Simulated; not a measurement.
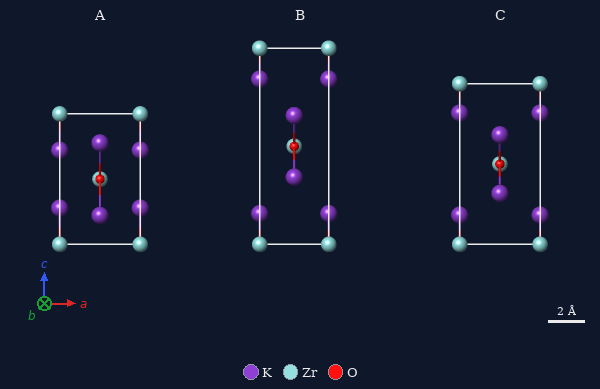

3 geometries from one relaxation of a crystal of K₂ZrO₂ (a generated structure, set up in Immm) (coarse preliminary run), in shuffled order. The picture is a ball-and-stick view of the conventional cell (2 times the calculation's cell), seen along the b axis. Lengths and directions refer to the drawn axes.

Theory: DFT PBE, scalar-relativistic, plane waves, PAW. Settings: plane-wave cutoff 420 eV; k-point mesh 4 × 4 × 4; occupations gaussian; smearing width 0.1 eV; no spin polarisation; cell and atoms relaxed; force threshold 0.04 eV/Å; at most 70 steps.

Q: Order the frames from highest to lowest energy.

A: A, C, B. They are steps 0, 10, 22, at +991 meV per atom, +76.4 meV per atom relative to the last. After 18 accepted moves (22 points after the start) the energy has fallen by 991 meV per atom. The largest force component goes from 4.6 to 0.029 eV/Å. Pressure: −1.62 GPa at the start and 0.06 GPa at the end. The SCF was repeated 4 times at an unchanged geometry on a basis and grid sized afresh for the cell, which shifted the energy by 64.8 meV per atom at most. The largest moves relative to the cell, 1.33 Å, are those of K atoms. By element the largest moves are K 1.33 Å, O 0.35 Å. Zr stays in place. The drawn cell changes as follows: a 4.506 → 3.863 Å (−14.3 %), b 7.276 → 7.558 Å (+3.9 %), c 7.294 → 10.966 Å (+50.3 %); the volume changes by +33.9 %. Some distances before and after: K–K 3.240 → 7.521 Å, K–Zr 2.775 → 4.228 Å, K–K 4.055 → 3.445 Å, O–Zr 2.200 → 1.938 Å. Among the angles between lasting bonds that change: K–O–K 109.3° → 86.2°, O–K–O 70.7° → 93.8°, K–O–Zr 125.4° → 136.9°. The space group stays Immm (No. 71).

The PBE cell relaxation behind this (5 atoms in its input) took 2 min (wall time) on one thread of Intel Xeon Platinum 8259CL (Skylake/Cascade Lake), with a peak memory of 0.53 GiB. Command: `dft run input.yaml --threads 1 --pin off --max-ram 2560MiB --backend cpu --events-out ev --progress --plain --runs-dir out`. The host was shared, and the program was a development build.
